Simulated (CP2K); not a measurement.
# Thiophenol: bond lengths and angles

Thiophenol (C₆H₆S), its geometry optimised with PBE in CP2K. Hydrogen atoms carry no label.

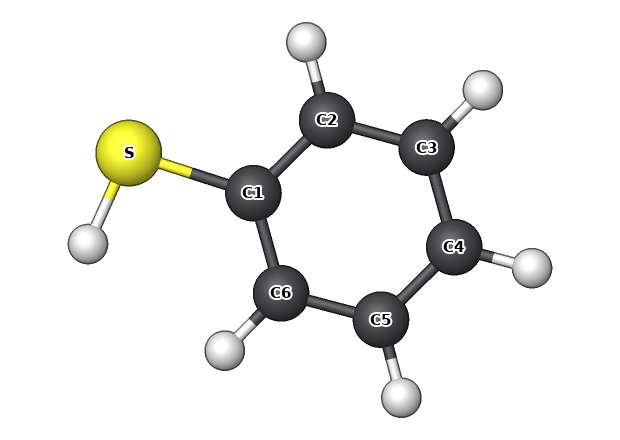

All atoms other than hydrogen lie in one plane, to within 0.01 Å. Among the bonds without hydrogen the shortest is a C–C bond with 1.396 Å, the longest an S–C bond with 1.771 Å. The six bonds of the carbon ring measure 1.396–1.405 Å, between a single bond (about 1.54 Å) and a double bond (about 1.34 Å), as usual in a benzene ring.

| bond | length (Å) |
| --- | --- |
| S–C1 | 1.771 |
| C1–C2 | 1.405 |
| C1–C6 | 1.404 |
| C2–C3 | 1.396 |
| C3–C4 | 1.398 |
| C4–C5 | 1.398 |
| C5–C6 | 1.397 |

| angle | degrees |
| --- | --- |
| S–C1–C2 | 117.5 |
| S–C1–C6 | 123.1 |
| C2–C1–C6 | 119.4 |
| C1–C2–C3 | 120.1 |
| C2–C3–C4 | 120.6 |
| C3–C4–C5 | 119.3 |
| C4–C5–C6 | 120.7 |
| C1–C6–C5 | 120.0 |

Run time: 7.4 min on 2 threads of Arm Neoverse V1, shared host (CP2K, relaxation, PBE, C6H6S, 13 atoms, basis TZV2P-MOLOPT).
